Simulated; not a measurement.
```xyz
5

C    -0.5395   -0.0174   -0.0064
C    -0.2280    0.3310   -1.2147
F     0.3613   -0.3726   -2.1209
F    -0.9026   -0.1731    1.1386
H    -0.5317    1.3726   -1.4279
```

Geometry: r2SCAN-D4/def2-TZVP.

Computed with isolated molecule in a Gaussian basis; Kohn-Sham density functional theory, functional PBE0.

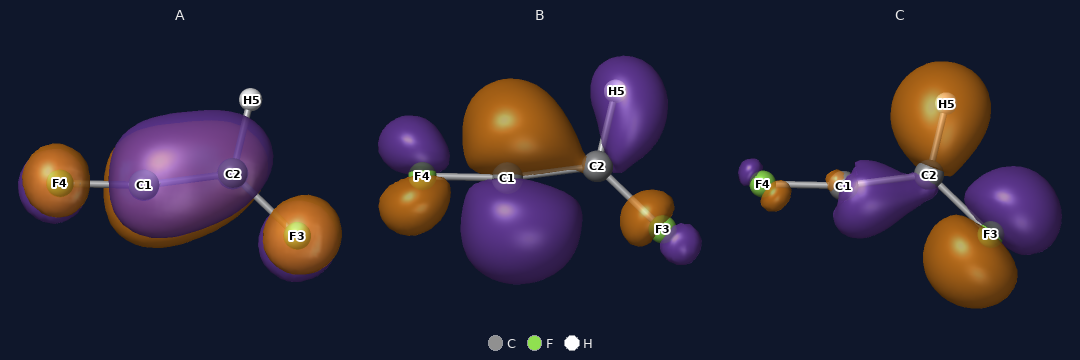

C2HF2 (charge +1). Three frontier orbitals at ±0.15 Å⁻³ᐟ² (orange and purple are the two phases), in no order.

> Which picture is the HOMO−1, the HOMO and the LUMO?

C is the HOMO−1 (−18.78 eV). It lies mainly on F3 (about 65 %), C2 (about 15 %), H5 (about 10 %) and C1 (about 5 %); it is symmetric in the molecular plane (an in-plane orbital: σ, lone-pair or in-plane π type). A is the HOMO (−15.95 eV). Its weight (Hirshfeld) is mainly on C1 (about 40 %), C2 (about 30 %), F3 (about 20 %) and F4 (about 15 %); it changes sign across the molecular plane (π type); π-bonding across C1–C2; π-antibonding (a node) across C1–F4 and C2–F3. B is the LUMO (−11.39 eV). Its weight (Hirshfeld) is mainly on C1 (about 55 %), F4 (about 15 %), C2 (about 15 %) and H5 (about 5 %); it is symmetric in the molecular plane (an in-plane orbital: σ, lone-pair or in-plane π type).

> What is the HOMO–LUMO gap?

4.56 eV between the orbital energies.

Cost: the run behind this (5 atoms in its input) took 3.6 s of wall time on 2 threads of Arm Neoverse N1. Command: `dft run input.yaml --threads 2 --pin off --max-ram 4350MiB --events-out events.jsonl --progress --plain --runs-dir runs`. The host was shared, and the program was a development build.
